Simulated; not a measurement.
# Band structure of ZrSeS

A single layer of ZrSeS with a hexagonal cell, 3.0 Å from its lowest to its highest nuclei, a = 3.707 Å in the plane. The plot shows bands taken from a PBE calculation by the program (a plane-wave cutoff of 420 eV and 6 × 6 × 1 k-points). Dots are the computed points. Zero is the top of the valence band.

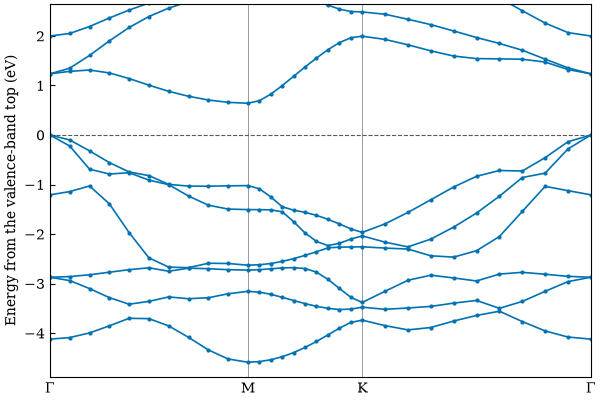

On the lines shown, the highest filled state is at Γ, the lowest empty one at M. That makes an indirect gap of 0.64 eV. Vertical transitions start at 1.23 eV, at Γ. The top valence bands (6 of them) reach down to −4.6 eV. Gaps from PBE tend to fall short of measured ones, often by a third or more. The run leaves out spin–orbit coupling, which splits some of these bands by up to a few tenths of an eV.

Run time: 4.9 s on 4 threads of Arm Neoverse V1, shared host (SCF and bands, PBE, ZrSeS, 3 atoms, k-mesh 6×6×1, cutoff 420 eV).
